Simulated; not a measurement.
**Geometry relaxation, with input and output: Be (part 1 of 2)**

The run: geometry relaxation of Be (I4₁/amd, 2 atoms in the cell). Method and program: DFT, PBE, PAW with the program's default frozen-core files, scalar-relativistic, no spin polarisation.

Its volume is 0.40 times that of the source entry. It belongs to a series of runs on one base structure; here: shape and atoms relaxed at 0.4 of the volume.

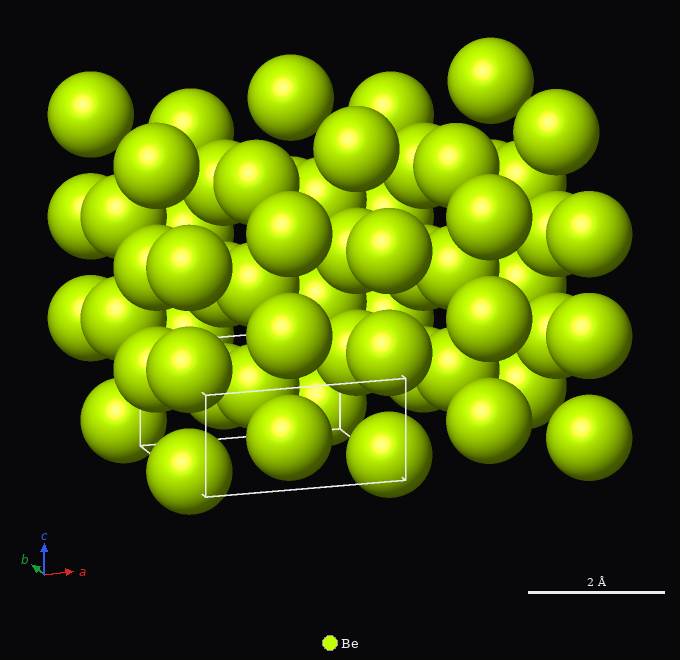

Figure 1. The input geometry (spheres-only view of the cell 2 times as large as that of the calculation, set on its symmetry axes, repeated 2 × 2 × 3, seen slightly off an axis). An atom can appear more than once, as a periodic image.

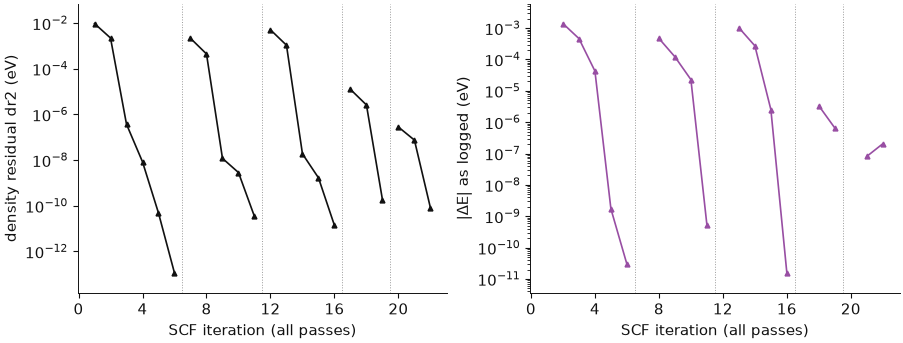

Figure 2. Convergence of the self-consistent field: density residual dr2 and size of the energy change against the SCF iteration. The dotted lines part the SCF passes of the relaxation: geometry steps, rejected trials and re-solves on a re-selected basis. The 5 passes take 3 to 6 iterations each, 22 in all.

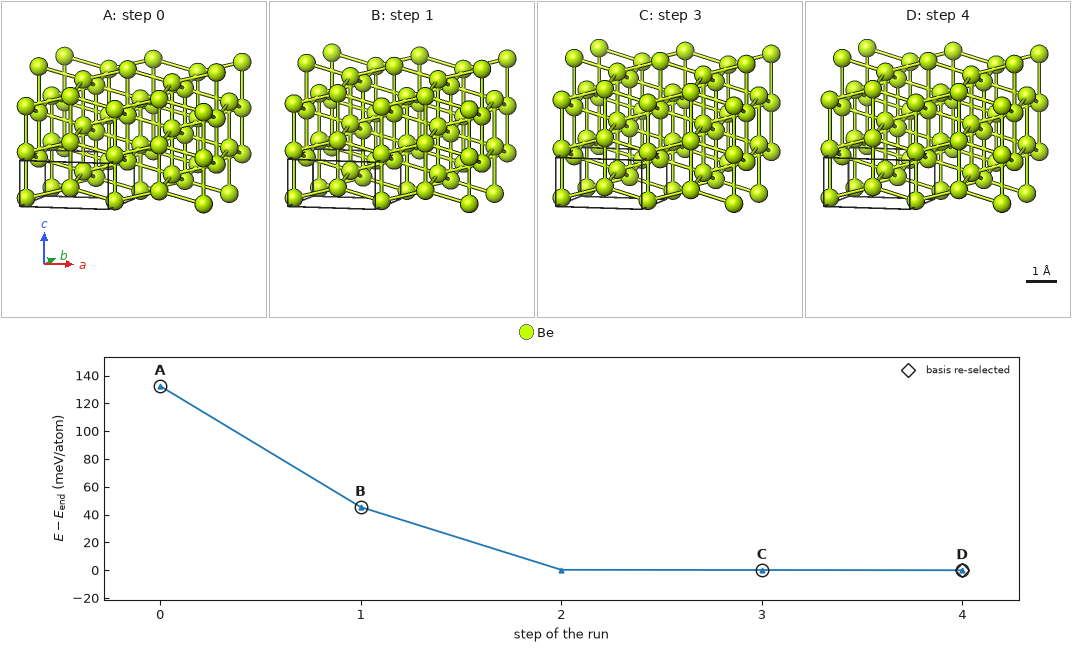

Figure 3. Frames of the relaxation (ball-and-stick view of the cell 2 times as large as that of the calculation, set on its symmetry axes, repeated 2 × 2 × 3, seen slightly off an axis) above the curves, on which the letters mark them (the first geometry is step 0 here and step 1 in the log).

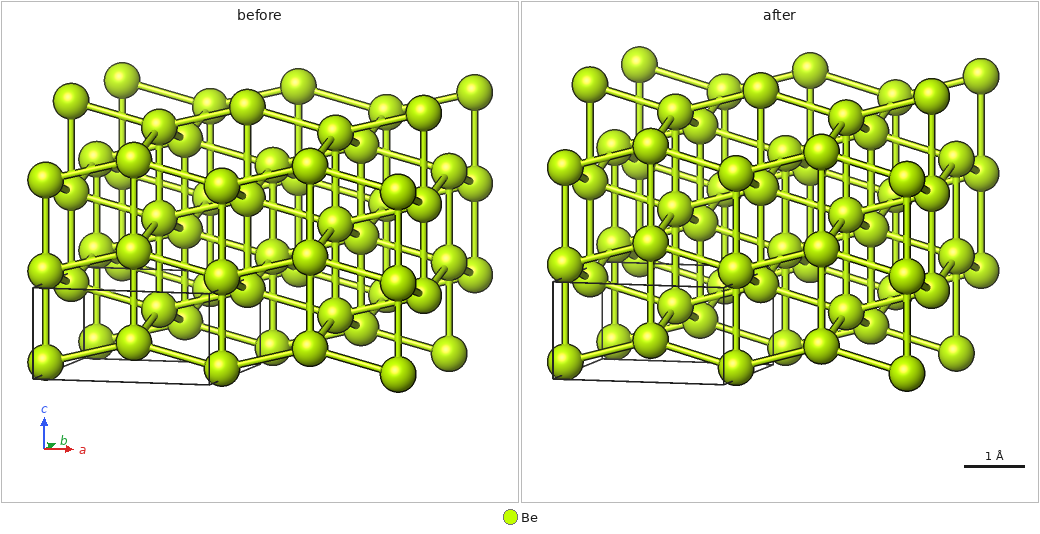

Figure 4. Before (left) and after (right) the relaxation, at one scale (ball-and-stick view of the cell 2 times as large as that of the calculation, set on its symmetry axes, repeated 2 × 2 × 3, seen slightly off an axis). The energy falls by 132 meV per atom in 3 geometry steps. All forces vanish by symmetry, so only the cell relaxes. Pressure: 345.18 GPa at the start and 338.86 GPa at the end. The atoms keep their places relative to the cell (all moves are under 0.005 Å). The drawn cell changes at constant volume: a = b 3.108 → 3.012 Å (−3.1 %), c 1.556 → 1.656 Å (+6.5 %). Among the contacts that change: Be1–Be1 1.556 → 1.656 Å, Be1–Be2 1.602 → 1.562 Å. Among the angles that change: Be2–Be1–Be2 151.9° → 149.3°. The space group stays I4_1/amd (No. 141). A last SCF at the same geometry on a re-selected plane-wave basis shifts the energy by −0.2 meV per atom. (Atoms are counted from 1 in the order of the input.)

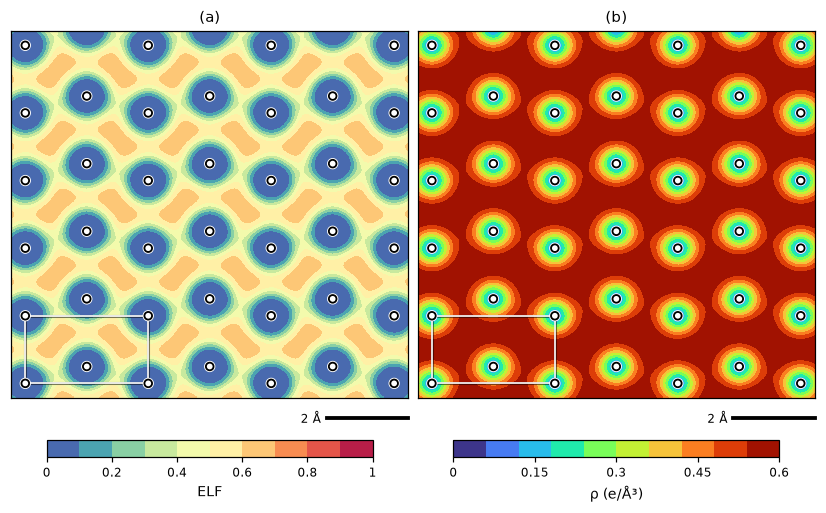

Figure 5. (a) ELF; (b) valence electron density on the (100) plane of the conventional cell. Circles mark the nuclei in the plane (Be). Atoms in the plane: Be. Be–Be (1.66 Å): ρ is about 0.6 e/Å³ halfway, a local maximum along the line; the ELF is about 0.55 at the midpoint, as expected for nearly free electrons, as in a simple metal. Away from the nuclei the density in this plane falls to 0.54 e/Å³ at its lowest. The fields are those of the smooth PAW valence density.

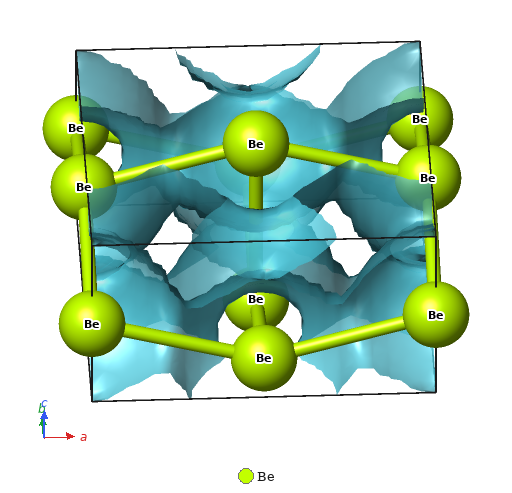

Figure 6. Isosurface of the electron localisation function at 0.55 (cyan), seen at an oblique angle. Core shells and regions of very low density are left out. Sticks mark near contacts. The outline is the cell set on symmetry axes. Profiles from the grid: Be–Be (1.56 Å): the ELF is about 0.40 at the midpoint (nearly free electrons, as in a simple metal). Be–Be (1.66 Å): the ELF is about 0.55 at the midpoint (metallic bonding.

The input and output of the run follow.

## Input
```yaml
crystal:
  lattice:
    - [-1.5539960677, 1.5539960677, 0.7779987417]
    - [1.5539960677, -1.5539960677, 0.7779987417]
    - [1.5539960677, 1.5539960677, -0.7779987417]
  atoms:
    - { symbol: Be, position: [-0.375, -0.125, -0.25] }
    - { symbol: Be, position: [0.375, 0.125, 0.25] }
kpoints:
  mp_grid: { grid: [20, 20, 20] }
scf:
  occupations: { method: fermi_dirac, width: 0.08 }
hamiltonian:
  xc: pbe
  pseudopotentials: { kind: paw }
output:
  forces: true
  stress: true
  write_density: true
  write_potential: true
  elf: true
  volumetric_format: npy
relax:
  f_tol: 0.005
  max_steps: 30
  cell: { stress_tol: 0.75, fix: [volume] }
```

Launch command:
```bash
dft run input.yaml --threads 1 --pin off --max-ram 2048MiB --backend cpu --events-out ev --progress --plain --runs-dir out
```

## What the program printed
```
Engine: dft, aarch64-unknown-linux-gnu
Pseudopotentials: kind: paw
Pseudopotential: Be, paw, valence charge 2, recommended cutoff 420 eV (normal), Be.paw
Functional definition: PBE
  parameter kappa = 0.804
  parameter beta = 0.06672455060314922
  exchange = pbe_x(kappa = kappa, mu = beta*pi^2/3)
  correlation = pbe_c(beta = beta)
Crystal: 2 atoms, lattice volume = 7.515 Å³
Basis set: ecut = 420 eV, 151 PW (Γ), exchange–correlation on 32×32×32 points (8 copies of the dense FFT grid, shifted against one another)
Bands: 6, of which v1, the nominal top of the filled ones, is band 2 counted from 1 (1 counted from 0)
Symmetry: 16 space group operations
Space group: I41/amd (ITA 141), of the structure as read, at distance tolerance 2.0e-5 Å
k-points: 641 of 8000
Non-local potential: Be, projectors of the file, l = 0: 2, l = 1: 2, l = 2: 1
PAW form: soft (Blöchl's): semilocal exchange-correlation on the pseudo side does not see the compensation charge
PAW one-centre angular grid: Be, 110 points (default); XC on 64 Gauss nodes
Initial density: superposition of atomic densities (neutral atoms: chi_scale 0, normalization atom), corrected by the library's trained network
Initial wavefunctions: pseudopotential atomic-orbital guess
Functional: x = pbe(κ = 0.804, μ = 0.2195149727645171), c = pbe(β = 0.06672455060314922)
SCF iter   1: F=—  HF=-177.795070 eV  |F-HF|=—  |Δ(HF+E_count)|=         —  Δρ=1.76e-2  dr2=9.58e-3  ethr=1.77e-3  ⟨swp⟩=5.1  Hψ=33377  notcnv=0
preconditioner: auto → none  [metal: Δε(μ)=0.033 eV  Ē_g=20.535 eV  σ=0.080 eV  W_gap=0.10  n_scr=0 (ndim 8)  ℏωp=27.1 eV  f_vac=0.000  D(μ)=0.24/eV (n_scr^D=0)]
SCF iter   2: F=—  HF=-177.793666 eV  |F-HF|=—  |Δ(HF+E_count)|=   1.40e-3  Δρ=8.52e-3  dr2=2.23e-3  ethr=2.40e-4  ⟨swp⟩=1.0  Hψ=8974  notcnv=0
SCF iter   3: F=—  HF=-177.793200 eV  |F-HF|=—  |Δ(HF+E_count)|=   4.66e-4  Δρ=1.24e-4  dr2=3.72e-7  ethr=5.58e-5  ⟨swp⟩=1.0  Hψ=3822  notcnv=0
SCF iter   4: F=—  HF=-177.793243 eV  |F-HF|=—  |Δ(HF+E_count)|=   4.29e-5  Δρ=1.85e-5  dr2=8.40e-9  ethr=9.29e-9  ⟨swp⟩=2.1  Hψ=5109  notcnv=0
iter 5 did not close the SCF: its close was put off for the readings that it lacked (scf_convergence_deferred on its scf_iter line)
SCF iter   5: F=-177.793243 eV  HF=-177.793243 eV  |F-HF|=1.85e-11  |Δ(HF+E_count)|=   1.72e-9  Δρ=1.09e-6  dr2=4.79e-11  ethr=2.10e-10  ⟨swp⟩=1.1  Hψ=3874  notcnv=0
SCF iter   6: F=-177.793243 eV  HF=-177.793243 eV  |F-HF|=5.68e-14  |Δ(HF+E_count)|=  2.97e-11  Δρ=6.02e-8  dr2=1.13e-13  ethr=1.20e-12  ⟨swp⟩=3.0  Hψ=13282  notcnv=0
SCF 1 converged in 6 iterations: F = -177.793243 eV  dr2 = 1.13e-13
  greatest PAW one-centre occupation: 0.634 electrons in one spin orbital (limit 2), on the Be atom at site 1 (counted from 0), in its partial waves of l = 1
relax step   1: F+E_penalty+E_count = -177.79324307 eV  Δ(F+E_penalty+E_count) = +0.000e0 eV  max|allowed force component| = 6.939e-18 eV/Å  Δτ_max = 0.0000 Å  P = +345.183 GPa  Ω = 7.515 Å³  fix = [volume]  reactions: volume +345.183 GPa  (6 SCF iters, accepted)
Initial density: handed on by an earlier stage of this run
Initial wavefunctions: those handed on with the density
iter 1 solved again at ethr=5.43e-5 eV; its pass at ethr=3.10e-3 eV (dr2=2.17e-3 eV) is discarded
SCF iter   1: F=—  HF=-177.967888 eV  |F-HF|=—  |Δ(HF+E_count)|=         —  Δρ=7.52e-3  dr2=2.16e-3  ethr=5.43e-5  ⟨swp⟩=1.0  Hψ=38677  notcnv=0
preconditioner: auto → none  [metal: Δε(μ)=0.012 eV  Ē_g=20.564 eV  σ=0.080 eV  W_gap=0.04  n_scr=0 (ndim 8)  ℏωp=27.1 eV  f_vac=0.000  D(μ)=0.17/eV (n_scr^D=0)]
SCF iter   2: F=—  HF=-177.967417 eV  |F-HF|=—  |Δ(HF+E_count)|=   4.71e-4  Δρ=3.43e-3  dr2=4.47e-4  ethr=5.40e-5  ⟨swp⟩=1.0  Hψ=3846  notcnv=0
SCF iter   3: F=—  HF=-177.967294 eV  |F-HF|=—  |Δ(HF+E_count)|=   1.22e-4  Δρ=2.69e-5  dr2=1.19e-8  ethr=1.12e-5  ⟨swp⟩=1.0  Hψ=3846  notcnv=0
SCF iter   4: F=—  HF=-177.967317 eV  |F-HF|=—  |Δ(HF+E_count)|=   2.29e-5  Δρ=1.07e-5  dr2=2.85e-9  ethr=2.97e-10  ⟨swp⟩=7.0  Hψ=13670  notcnv=0
SCF iter   5: F=-177.967317 eV  HF=-177.967317 eV  |F-HF|=1.25e-11  |Δ(HF+E_count)|=  5.37e-10  Δρ=9.30e-7  dr2=3.39e-11  ethr=7.13e-11  ⟨swp⟩=4.1  Hψ=13590  notcnv=0
SCF 2 converged in 5 iterations: F = -177.967317 eV  dr2 = 3.39e-11
  greatest PAW one-centre occupation: 0.617 electrons in one spin orbital (limit 2), on the Be atom at site 1 (counted from 0), in its partial waves of l = 1
```

Cost: the run behind this (2 atoms in its input) took 16 s of wall time on one thread of Arm Neoverse V1, with a peak memory of 0.33 GiB. The host was shared, so the time is rough. The program was a development build.
